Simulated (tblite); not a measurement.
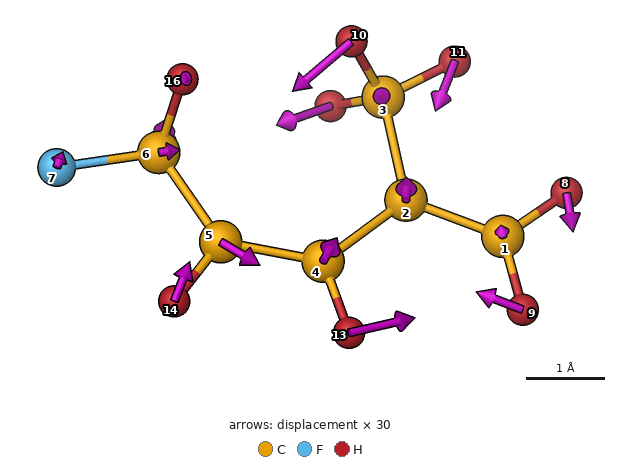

This is a relaxation of C$_{6}$H$_{9}$F. The starting structure is drawn; purple arrows show the displacements, 30 times their true length. The two geometries are superimposed by the best rigid fit.

A ball-and-stick model, seen from a free direction.

Level of theory: tblite, GFN2-xTB geometry optimisation, gas phase. 

Question: Describe the change and its energy.

Answer: The largest moves after the best rigid fit, 0.034 Å, are those of H atoms. Largest moves by element: H 0.034 Å, C 0.021 Å, F 0.008 Å. Among the contacts that change: C–C 1.516 → 1.500 Å, C–H 1.099 → 1.082 Å, C–C 1.480 → 1.495 Å, C–C 1.346 → 1.333 Å. Bond angles that change, for instance: H–C–H 106.0° → 108.4°, C–C–H 115.9° → 118.2°. After 20 geometry steps the energy has fallen by 4.10 kJ/mol.

Timing: the GFN2-xTB geometry optimisation behind this (16 atoms in its input) took 0.1 s on one thread of Arm Neoverse V1, with a peak memory of 0.18 GiB. The host was shared with other jobs, which can slow a run.
